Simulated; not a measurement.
# Layer-resolved density of states of Mg(0001)-(2x2)-Gd, hcp site

The density of states of Mg(0001)-(2x2)-Gd, hcp site, projected onto the atoms of each layer (PBE-D3(BJ), 12 × 12 k-points in the plane). Symbols along the top name the layers, the dashed line is the Fermi level. The brightest or darkest 1 % of values share one colour.

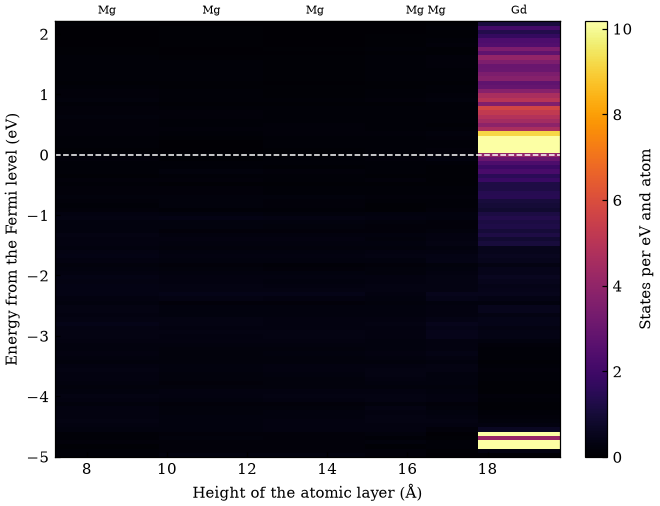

Within 1 eV of the Fermi level the Gd layer at 18.8 Å (one atom a cell, where full layers have four) has the most states, 6.13 per eV and atom, and the Mg layers at 11.1, 13.7 and 16.2 Å the fewest, 0.14. Only some of the empty bands were computed, so the map stops below the last of them and may lack states near its top.

Cost of the run (SCF and DOS, PBE-D3(BJ), spin-polarised, GdMg16, 17 atoms, k-mesh 12×12×1, cutoff 420 eV): 5.4 min of wall time on 4 threads of Arm Neoverse V2, shared host.
